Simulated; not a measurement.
# Simulated STM of Nb(110)-(2x1) missing row, part 2 of 3

What would an STM show on Nb(110)-(2x1) missing row at several biases?

Plane-wave DFT, PBE, built-in PAW (the session's first sound run).

So far, work function, upper face (eV): step 2 (relaxing the slab) 3.69.

## Step 3: Band densities for the images

This step: plane-wave DFT, PBE, built-in PAW; Tersoff-Hamann images.

In the Tersoff-Hamann model the current follows the density of the states between the Fermi level and the bias, at the tip's place. That density is a faint tail, so the mesh is dense, empty bands are added and converged tightly, and narrow windows give the spectrum.

File input.yaml:

```yaml
crystal:
  lattice:
    - [5.715767665, 0.0, 0.0]
    - [0.9526279442, 2.6944387171, 0.0]
    - [0.0, 0.0, 24.0003571337]
  atoms:
    - { symbol: Nb, position: [0.0, 0.0, 0.3541613965] }
    - { symbol: Nb, position: [0.5, 0.0, 0.3541613965] }
    - { symbol: Nb, position: [0.25, 0.5, 0.4513871322] }
    - { symbol: Nb, position: [0.75, 0.5, 0.4513871322] }
    - { symbol: Nb, position: [0.0014295185, 0.0183047599, 0.5496054537] }
    - { symbol: Nb, position: [0.4985704815, -0.0183047599, 0.5496054537] }
    - { symbol: Nb, position: [0.25, 0.5, 0.6341165783] }
kpoints:
  mp_grid: { grid: [12, 22, 1] }
hamiltonian:
  xc: pbe
scf:
  occupations: { method: fermi_dirac, width: 0.05 }
  convergence: { dr2_threshold: 1.0e-09 }
  n_extra_bands: 17
efield:
  axis: 3
  dipole_correction: true
  ramp_position: 0.97
  ramp_width: 0.06
output:
  band_densities:
    - { e_range: [-0.05, 0] }
    - { e_range: [-0.4, 0] }
    - { e_range: [-1.2, 0] }
    - { e_range: [0, 0.05] }
    - { e_range: [0, 0.4] }
    - { e_range: [0, 1.2] }
    - { e_range: [-2.0, -1.8] }
    - { e_range: [-1.8, -1.6] }
    - { e_range: [-1.6, -1.4] }
    - { e_range: [-1.4, -1.2] }
    - { e_range: [-1.2, -1.0] }
    - { e_range: [-1.0, -0.8] }
    - { e_range: [-0.8, -0.6] }
    - { e_range: [-0.6, -0.4] }
    - { e_range: [-0.4, -0.2] }
    - { e_range: [-0.2, 0.0] }
    - { e_range: [0.0, 0.2] }
    - { e_range: [0.2, 0.4] }
    - { e_range: [0.4, 0.6] }
    - { e_range: [0.6, 0.8] }
    - { e_range: [0.8, 1.0] }
    - { e_range: [1.0, 1.2] }
    - { e_range: [1.2, 1.4] }
    - { e_range: [1.4, 1.6] }
    - { e_range: [1.6, 1.8] }
    - { e_range: [1.8, 2.0] }
  band_residual_tolerance: 0.0001
  dos: { projected: true, e_range: [-5, 4] }
  write_potential: true
  write_density: true
  volumetric_format: npy
```

Command:

```bash
$ dft run input.yaml --threads 2 --pin off --max-ram 3072MiB --backend cpu --events-out ev --progress --plain --runs-dir out
```

Numbers of over 12 decimals in the logs are rounded to 6 here.

The program printed:

```text
[...]
Crystal: 7 atoms, lattice volume = 369.624 Å³
Basis set: ecut = 420 eV, 7213 PW (Γ)
Bands: 63, of which v1, the nominal top of the filled ones, is band 46 counted from 1 (45 counted from 0)
Symmetry: 2 space group operations
[...]
k-points: 134 of 264
[...]
SCF iter   1: F=—  HF=-31860.989884 eV  |F-HF|=—  |Δ(HF+E_count)|=         —  Δρ=5.92e-3  dr2=2.46e0  ethr=1.77e-3  p=0.095 e·Å  D=4.67e-2 V/Å  ΔV_dip=-1.12 eV  dr2_dipole=7.73e-1  V_vac-E_F(+/−)=3.73/4.85 eV  ⟨swp⟩=8.1  Hψ=37574  notcnv=0  defer=215
[...]
SCF iter  11: F=-31860.935316 eV  HF=-31860.935316 eV  |F-HF|=7.28e-12  |Δ(HF+E_count)|=  6.00e-10  Δρ=1.21e-7  dr2=1.26e-10  ethr=1.10e-12  p=0.072 e·Å  D=3.54e-2 V/Å  ΔV_dip=-0.85 eV  dr2_dipole=7.01e-12  V_vac-E_F(+/−)=3.71/4.56 eV  ⟨swp⟩=2.4  Hψ=16055  notcnv=0
SCF 1 converged in 11 iterations: F = -31860.935316 eV  dr2 = 1.26e-10
[...]
NSCF: frozen V_eff on 1 k-points
efield: sawtooth ramp at fractional position 0.9700 (kept from the solve that this one continues, or follows in the run), width 0.0600; the density the first Hamiltonian is built on has a dipole p = 0.072 e·Å; the dipole correction subtracts the counter field D = 3.54e-2 V/Å, which shifts the + side's vacuum level by -0.85 eV against the − side's; the planar-averaged density in the ramp window peaks in size at 1.1e-6 e/Å³
[...]
SCF converged after 11 iterations
Free energy (F): -31860.935316 eV
[...]
Internal energy: -31860.852628 eV  (E = F + TS)
E sigma→0 (E₀):  -31860.893972 eV
Entropy (-TS):   -0.082688 eV (-11.813 meV/atom)
Fermi energy:    3.515944 eV
Dipole field:    D = 0.035448 V/Å  (p = 0.072410 e·Å, saw-weighted, corrected)
Work function:   Φ+ = 3.7053 eV   Φ− = 4.5560 eV
[...]
--- Band table (eV; the first three rows and the last of 134) ---
  k-point 0: bands = [... 42 lower, 3.1139, 3.3393, 3.4568, 3.7529, 3.8801, 4.4705, 4.5881, 4.9714, ... 13 higher]
  k-point 1: bands = [... 42 lower, 3.0962, 3.3390, 3.4721, 3.6905, 3.8387, 4.3621, 4.5694, 4.8492, ... 13 higher]
  k-point 2: bands = [... 42 lower, 3.0366, 3.2975, 3.4232, 3.5969, 3.7880, 4.1016, 4.3775, 4.6656, ... 13 higher]
  k-point 133: bands = [... 42 lower, 3.1356, 3.3575, 3.7160, 3.7515, 3.8140, 3.9312, 4.5081, 4.8897, ... 13 higher]
--- Band densities, each state counted as filled ---
  window                                       electrons  max residual (eV)  cut levels
  e_range: [-0.05, 0]                           0.537879             3.3e-6           0
  e_range: [-0.4, 0]                            4.386364             4.2e-6           0
  e_range: [-1.2, 0]                           12.946970             4.2e-6           0
  e_range: [0, 0.05]                            0.530303             1.3e-5           0
  e_range: [0, 0.4]                             3.378788             4.9e-5           0
  e_range: [0, 1.2]                             8.484848             4.9e-5           0
  e_range: [-2, -1.8]                           1.613636             2.8e-6           0
  e_range: [-1.8, -1.6]                         2.113636             3.2e-6           0
  e_range: [-1.6, -1.4]                         3.090909             3.5e-6           0
  e_range: [-1.4, -1.2]                         2.371212             3.3e-6           0
  e_range: [-1.2, -1]                           1.848485             3.4e-6           0
  e_range: [-1, -0.8]                           1.742424             3.3e-6           0
  e_range: [-0.8, -0.6]                         2.189394             3.8e-6           0
  e_range: [-0.6, -0.4]                         2.780303             3.6e-6           0
  e_range: [-0.4, -0.2]                         2.250000             3.9e-6           0
  e_range: [-0.2, 0]                            2.136364             4.2e-6           0
  e_range: [0, 0.2]                             1.871212             4.9e-5           0
  e_range: [0.2, 0.4]                           1.507576             4.9e-5           0
  e_range: [0.4, 0.6]                           1.257576             4.7e-5           0
  e_range: [0.6, 0.8]                           1.166667             4.2e-5           0
  e_range: [0.8, 1]                             1.378788             4.5e-5           0
  e_range: [1, 1.2]                             1.303030             4.8e-5           0
  e_range: [1.2, 1.4]                           1.780303             4.4e-5           0
  e_range: [1.4, 1.6]                           1.386364             4.2e-5           0
  e_range: [1.6, 1.8]                           1.522727             4.6e-5           0
  e_range: [1.8, 2]                             1.507576             4.5e-5           0
```

It took 93 s on 2 threads of Intel Xeon 6975P-C (Granite Rapids), shared host; peak memory 3 GiB; 3.1 min of CPU time.

The column dr2 measures how far the density is from self-consistency, as an energy; F and HF (Harris–Foulkes) agree once it is small.

Numbers from this step:

| Quantity | Value |
| --- | --- |
| energy at zero smearing | -31860.8940 eV |
| work function, upper face | 3.705 eV |
| work function, lower face | 4.556 eV |
| dipole along the normal | 0.07241 e·Å |
| decay constant at -0.05 V | 0.9896 Å⁻¹ |
| decay constant at -0.4 V | 0.9859 Å⁻¹ |
| decay constant at -1.2 V | 1.030 Å⁻¹ |
| decay constant at +0.05 V | 1.027 Å⁻¹ |
| decay constant at +0.4 V | 0.9820 Å⁻¹ |
| decay constant at +1.2 V | 0.9160 Å⁻¹ |
| step between the vacuum levels | -0.8508 eV |

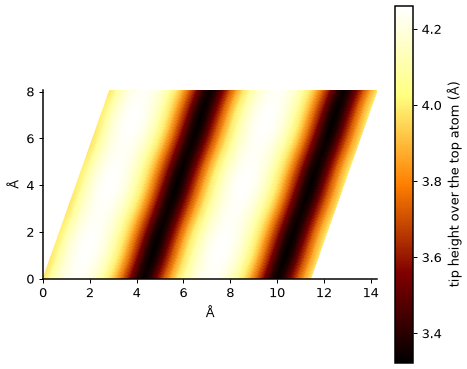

Tip height over the top atom over a1 and a2. Constant current at the density 5.005e-06 e/Å^3, sample bias +0.05 V. The cell is repeated, with its origin at the lower left corner.

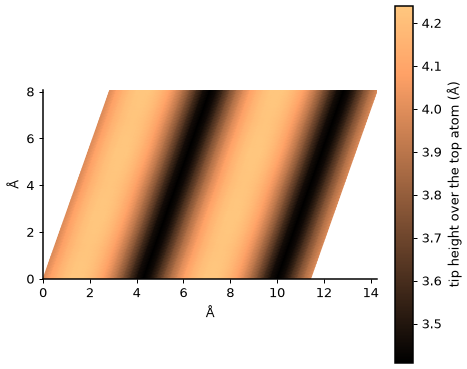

Tip height over the top atom over a1 and a2. Constant current at the density 5.500e-05 e/Å^3, sample bias +0.4 V. The cell is repeated, with its origin at the lower left corner.

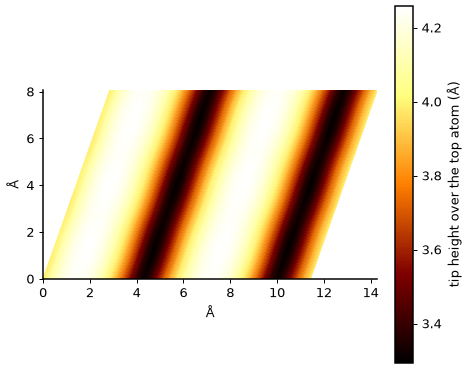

Tip height over the top atom over a1 and a2. Constant current at the density 1.197e-05 e/Å^3, sample bias -0.05 V. The cell is repeated, with its origin at the lower left corner.

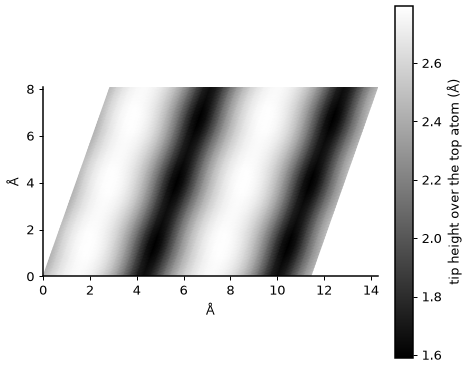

Tip height over the top atom over a1 and a2. Constant current at the density 2.186e-03 e/Å^3, sample bias -1.2 V. The cell is repeated, with its origin at the lower left corner.

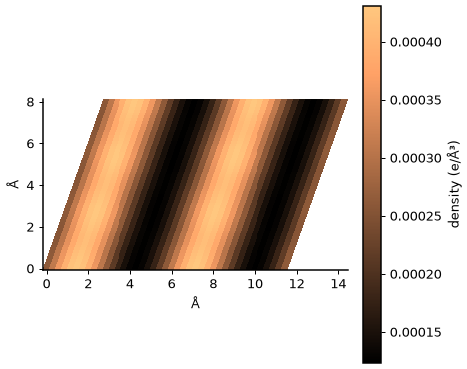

Density over a1 and a2. Constant height 4 Å over the top atom, sample bias +1.2 V. The cell is repeated, with its origin at the lower left corner.

Table of local density of states 4 A over the top atom by energy, zero at the Fermi level; values in e/(Å³ eV):

| energy (eV) | mean over the cell | over Nb (atom 7) |
| --- | --- | --- |
| -1.90 | 7.4e-6 | 8.0e-6 |
| -1.70 | 1.2e-5 | 1.6e-5 |
| -1.50 | 2.9e-5 | 4.6e-5 |
| -1.30 | 2.2e-5 | 3.4e-5 |
| -1.10 | 2.4e-5 | 3.4e-5 |
| -0.90 | 3.6e-5 | 5.4e-5 |
| -0.70 | 6.8e-5 | 9.3e-5 |
| -0.50 | 1.2e-4 | 1.7e-4 |
| -0.30 | 8.5e-5 | 1.2e-4 |
| -0.10 | 2.0e-4 | 3.3e-4 |
| -0.03 | 2.4e-4 | 4.1e-4 |
| 0.03 | 1.0e-4 | 1.8e-4 |
| 0.10 | 1.6e-4 | 2.7e-4 |
| 0.30 | 1.2e-4 | 1.8e-4 |
| 0.50 | 1.3e-4 | 2.0e-4 |
| 0.70 | 2.0e-4 | 2.9e-4 |
| 0.90 | 3.4e-4 | 5.2e-4 |
| 1.10 | 3.9e-4 | 6.2e-4 |
| 1.30 | 0.00105 | 0.00156 |
| 1.50 | 7.0e-4 | 0.00102 |
| 1.70 | 6.3e-4 | 8.5e-4 |
| 1.90 | 8.3e-4 | 0.00113 |

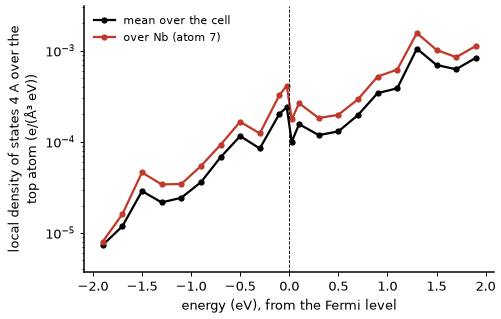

Local density of states 4 A over the top atom against energy.

States from 0 to 0.4 eV. Planar mean of the window's density against height over the top atom:

| height over the top atom (Å) | planar mean of the window's density (e/Å³) |
| --- | --- |
| 1.50 | 0.00537 |
| 1.75 | 0.00359 |
| 2.00 | 0.00235 |
| 2.25 | 0.00151 |
| 2.50 | 9.6e-4 |
| 2.75 | 6.1e-4 |
| 3.00 | 3.8e-4 |
| 3.25 | 2.4e-4 |
| 3.50 | 1.5e-4 |
| 3.75 | 9.0e-5 |
| 4.00 | 5.5e-5 |
| 4.25 | 3.4e-5 |
| 4.50 | 2.0e-5 |
| 4.75 | 1.2e-5 |
| 5.00 | 7.5e-6 |
| 5.25 | 4.5e-6 |
| 5.50 | 2.7e-6 |
| 5.75 | 1.6e-6 |
| 6.00 | 9.7e-7 |
| 6.25 | 5.8e-7 |
| 6.50 | 3.5e-7 |
| 6.75 | 2.1e-7 |
| 7.00 | 1.2e-7 |

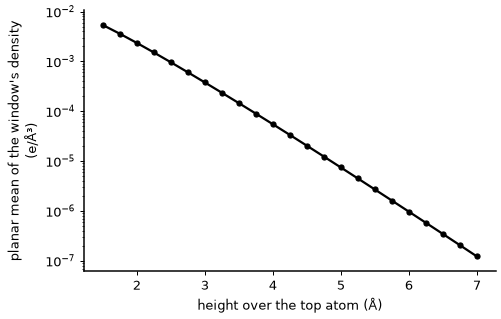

Planar mean of the window's density, plotted against height over the top atom.

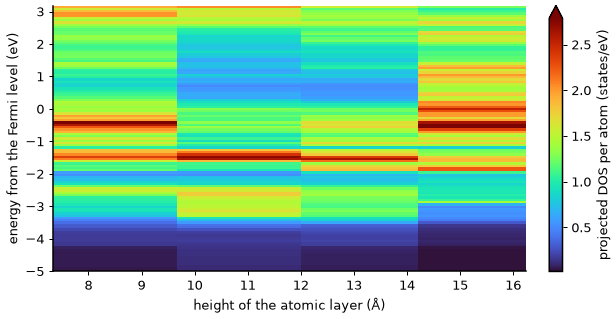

Projected DOS per atom over height of the atomic layer and energy from the Fermi level. Layers: Nb2 Nb2 Nb2 Nb from below.

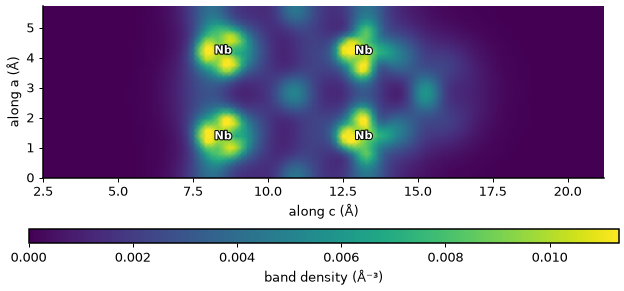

Band density in the ca plane at fractional y = 0.000, with atoms of Nb within 0.2 Å of it. The map starts off the cell's origin, so that atoms lie inside it. The far vacuum is left out of the map.

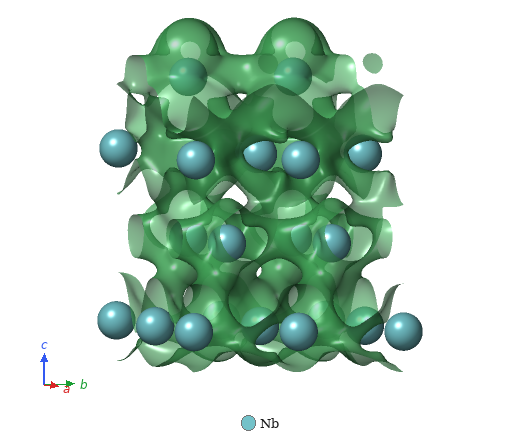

Surface of band density = 0.0028 Å⁻³, which holds about 70 % of the integral of its size. 1×2×1 cells are drawn.

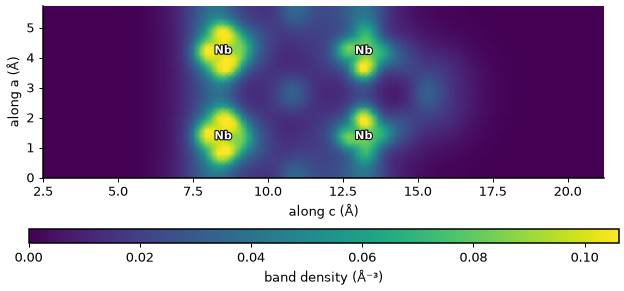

Band density in the ca plane at fractional y = 0.000, with atoms of Nb within 0.2 Å of it. The map starts off the cell's origin, so that atoms lie inside it. The far vacuum is left out of the map.

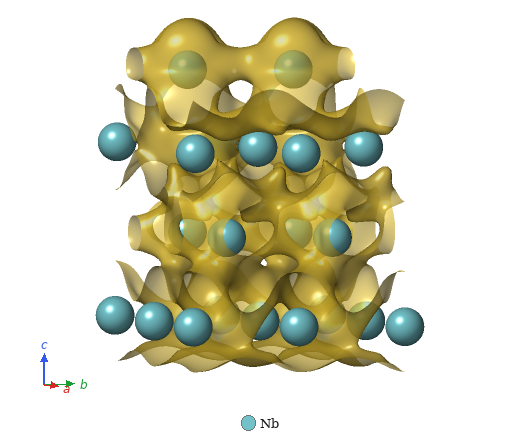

Surface of band density = 0.023 Å⁻³, which holds about 70 % of the integral of its size. 1×2×1 cells are drawn.

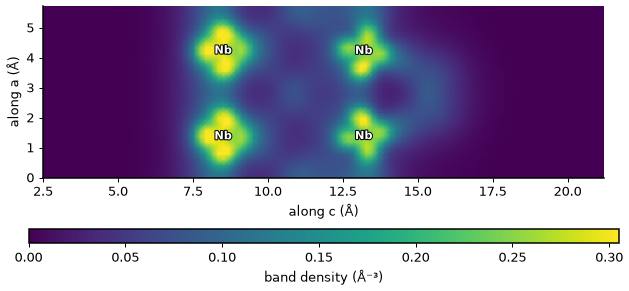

Band density in the ca plane at fractional y = 0.000, with atoms of Nb within 0.2 Å of it. The map starts off the cell's origin, so that atoms lie inside it. The far vacuum is left out of the map.

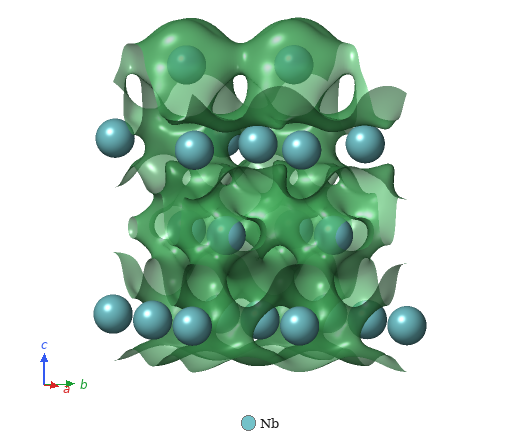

Surface of band density = 0.07 Å⁻³, which holds about 70 % of the integral of its size. 1×2×1 cells are drawn.

By hand: a state at energy E under a flat barrier decays with κ = 0.512 √(barrier in eV) Å⁻¹. For the window at +0.05 V the mean barrier is 3.71 − (+0.03) = 3.68 eV, so κ = 0.98 Å⁻¹ for states at the zone centre; the fit gives 1.03 Å⁻¹. It is larger, as for states with momentum along the surface, which decay faster.

Over the biases and setpoints the corrugation runs from 0.54 to 1.2 Å.

[end of part 2 of 3]

[Logs are printed without paths, hosts, clocks, repeated set-up lines and the standing remarks that a program may print on its own settings, such as how far it seeks lower states.]

[Hosts, paths, dates, database ids (printed as entryN), source tags and the programs' standing remarks are cut or masked in the printed files.]
